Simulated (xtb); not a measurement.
**Si3AsNH8 (SMILES [SiH3][As]1[SiH2]N[SiH2]1) at GFN1-xTB**

What is the vertical singlet–triplet gap of Si3AsNH8 at GFN1-xTB? 

Program for the calculation: xtb 6.7.1.

6 further runs of the same task are left out: 6 set aside as unsound or not needed.

## Step 1: Starting point

Si3AsNH8: 13 atoms, total charge 0, spin state singlet. As SMILES, `[SiH3][As]1[SiH2]N[SiH2]1`. Geometry: a GFN2-xTB relaxation, a rough one for these elements and not checked as a minimum.

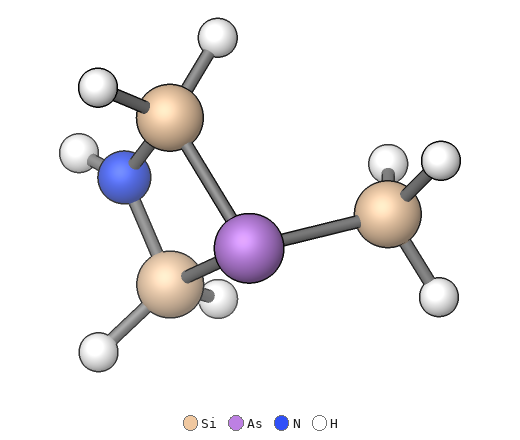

The structure, seen from a chosen angle (silicon light orange, arsenic purple, nitrogen blue, hydrogen white).

## Step 2: Energy and gradient at GFN1-xTB

xcontrol

```
$chrg 0
$spin 0
$end
```

input.xyz

```xyz
13

Si    -2.289180     0.106750     0.062410
As    -0.404410     1.449760     0.166750
Si     1.011490     0.047680     1.412000
N      1.761620    -0.417990    -0.084380
Si     0.945670     0.351220    -1.411440
H     -3.114730     0.303130     1.266630
H     -3.125910     0.495920    -1.085820
H     -2.073630    -1.344520    -0.056730
H      2.001130     0.686890     2.294860
H      0.475020    -1.136470     2.105070
H      2.541140    -1.049180    -0.170430
H      0.374720    -0.661480    -2.316210
H      1.897080     1.168280    -2.182720
```

The run is started by

```bash
$ xtb input.xyz --input xcontrol --gfn1 --grad > xtb.out 2> xtb.err
```

The program printed:

```text
* xtb version 6.7.1
[...]
[WARNING] Please study the warnings concerning your input carefully
-1- prog_main_parseArguments: The use of '--gfn1' is discouraged, please use '--gfn 1' next time
########################################################################
[...]
          :  # basis functions                  60          :
[...]
          :  # electrons                        30          :
[...]
          :  Hamiltonian                  GFN1-xTB          :
[...]
          :  net charge                          0          :
          :  unpaired electrons                  0          :
[...]
   *** convergence criteria satisfied after 13 iterations ***
[...]
         ::                     SUMMARY                     ::
         :::::::::::::::::::::::::::::::::::::::::::::::::::::
         :: total energy             -15.524642459464 Eh    ::
         :: gradient norm              0.030751452033 Eh/a0 ::
         :: HOMO-LUMO gap              4.271381333936 eV    ::
         ::.................................................::
         :: SCC energy               -15.640631437824 Eh    ::
         :: -> electrostatic           0.023692865947 Eh    ::
         :: repulsion energy           0.122735205504 Eh    ::
         :: dispersion energy         -0.006746227144 Eh    ::
         :: halogen bond corr.         0.000000000000 Eh    ::
         :: add. restraining           0.000000000000 Eh    ::
         :: total charge              -0.000000000000 e     ::
         :::::::::::::::::::::::::::::::::::::::::::::::::::::
[...]
        15        2.0000           -0.3793192             -10.3218 (HOMO)
        16                         -0.2223489              -6.0504 (LUMO)
[...]
     #   Z sym  total        # sym  WBO       # sym  WBO       # sym  WBO
 ---------------------------------------------------------------------------
     1  14 Si   4.226 --     2 As   1.112     6 H    0.933     7 H    0.933
                             8 H    0.926     5 Si   0.141     3 Si   0.141
     2  33 As   3.111 --     1 Si   1.112     5 Si   0.937     3 Si   0.937
     3  14 Si   4.427 --     4 N    1.226     2 As   0.937     9 H    0.926
                            10 H    0.922     5 Si   0.232     1 Si   0.141
     4   7 N    3.369 --     3 Si   1.226     5 Si   1.226    11 H    0.898
     5  14 Si   4.427 --     4 N    1.226     2 As   0.937    13 H    0.926
                            12 H    0.922     3 Si   0.232     1 Si   0.141
     6   1 H    0.988 --     1 Si   0.933
     7   1 H    0.988 --     1 Si   0.933
     8   1 H    0.988 --     1 Si   0.926
     9   1 H    0.991 --     3 Si   0.926
    10   1 H    0.991 --     3 Si   0.922
[...]
          | TOTAL ENERGY              -15.524642459464 Eh   |
          | GRADIENT NORM               0.030751452033 Eh/α |
          | HOMO-LUMO GAP               4.271381333936 eV   |
           -------------------------------------------------
[...]
```

Standard error:

```text
normal termination of xtb
```

Run time: 0.062 s. Hardware: 1 thread of Intel Xeon Platinum 8259CL at 2.50GHz (Skylake/Cascade Lake), shared host.

## Step 3: The triplet

input.xyz

```xyz
13

Si    -2.28918     0.10675     0.06241
As    -0.40441     1.44976     0.16675
Si     1.01149     0.04768     1.41200
N      1.76162    -0.41799    -0.08438
Si     0.94567     0.35122    -1.41144
H     -3.11473     0.30313     1.26663
H     -3.12591     0.49592    -1.08582
H     -2.07363    -1.34452    -0.05673
H      2.00113     0.68689     2.29486
H      0.47502    -1.13647     2.10507
H      2.54114    -1.04918    -0.17043
H      0.37472    -0.66148    -2.31621
H      1.89708     1.16828    -2.18272
```

The run is started by

```bash
$ xtb input.xyz --chrg 0 -u 2 --grad --json --gfn 1 > xtb.out
```

The program printed:

```text
* xtb version 6.7.1
[...]
          :  # basis functions                  60          :
[...]
          :  # electrons                        30          :
[...]
          :  Hamiltonian                  GFN1-xTB          :
[...]
          :  net charge                          0          :
          :  unpaired electrons                  2          :
[...]
   *** convergence criteria satisfied after 16 iterations ***
[...]
         ::                     SUMMARY                     ::
         :::::::::::::::::::::::::::::::::::::::::::::::::::::
         :: total energy             -15.361624900925 Eh    ::
         :: gradient norm              0.062695728235 Eh/a0 ::
         :: HOMO-LUMO gap              0.273681602379 eV    ::
         ::.................................................::
         :: SCC energy               -15.477613879285 Eh    ::
         :: -> electrostatic           0.023973950071 Eh    ::
         :: repulsion energy           0.122735205504 Eh    ::
         :: dispersion energy         -0.006746227144 Eh    ::
         :: halogen bond corr.         0.000000000000 Eh    ::
         :: add. restraining           0.000000000000 Eh    ::
         :: total charge              -0.000000000000 e     ::
         :::::::::::::::::::::::::::::::::::::::::::::::::::::
[...]
        16        0.9950           -0.2243880              -6.1059 (HOMO)
        17        0.0050           -0.2143304              -5.8322 (LUMO)
[...]
     #   Z sym  total        # sym  WBO       # sym  WBO       # sym  WBO
 ---------------------------------------------------------------------------
     1  14 Si   4.185 --     2 As   1.039     6 H    0.928     7 H    0.928
                             8 H    0.911     3 Si   0.163     5 Si   0.163
     2  33 As   3.093 --     1 Si   1.039     5 Si   0.927     3 Si   0.926
     3  14 Si   4.505 --     4 N    1.207     2 As   0.926     9 H    0.919
                            10 H    0.904     5 Si   0.329     1 Si   0.163
     4   7 N    3.361 --     3 Si   1.207     5 Si   1.207    11 H    0.876
     5  14 Si   4.504 --     4 N    1.207     2 As   0.927    13 H    0.919
                            12 H    0.904     3 Si   0.329     1 Si   0.163
     6   1 H    0.989 --     1 Si   0.928
     7   1 H    0.989 --     1 Si   0.928
     8   1 H    0.990 --     1 Si   0.911
     9   1 H    0.991 --     3 Si   0.919
    10   1 H    0.992 --     3 Si   0.904
[...]
          | TOTAL ENERGY              -15.361624900925 Eh   |
          | GRADIENT NORM               0.062695728235 Eh/α |
          | HOMO-LUMO GAP               0.273681602379 eV   |
           -------------------------------------------------
[...]
```

Standard error:

```text
normal termination of xtb
```

Wall time 0.074 s (1 thread of Intel Xeon Platinum 8259CL at 2.50GHz (Skylake/Cascade Lake), shared host).

## Step 4: Summary of results

Level: GFN1-xTB.

| quantity | value |
| --- | --- |
| singlet: total energy | -15.52464 Eh |
| singlet: dipole moment | 2.39 D |
| singlet: HOMO energy | -10.32 eV |
| singlet: LUMO energy | -6.05 eV |
| singlet: HOMO–LUMO gap | 4.27 eV |
| singlet: dispersion energy | -17.71 kJ/mol |
| singlet: largest force on an atom | 0.886 eV/Å |
| triplet: total energy | -15.36162 Eh |
| triplet: dipole moment | 0.95 D |
| triplet: HOMO energy (partly filled) | -6.11 eV |
| triplet: LUMO energy | -5.83 eV |
| triplet: dispersion energy | -17.71 kJ/mol |
| triplet: largest force on an atom | 2.102 eV/Å |
| vertical energy of the triplet above the singlet | 4.436 eV |

**Reading.** The method runs without spin polarisation, so open shells lack the exchange term that lowers high spin: such gaps come out too high and can have the wrong sign. The largest force (singlet) is 0.89 eV/Å: the shape isn't a stationary point for this species at this level. At this shape the triplet lies 4.44 eV (102 kcal/mol) above the singlet.
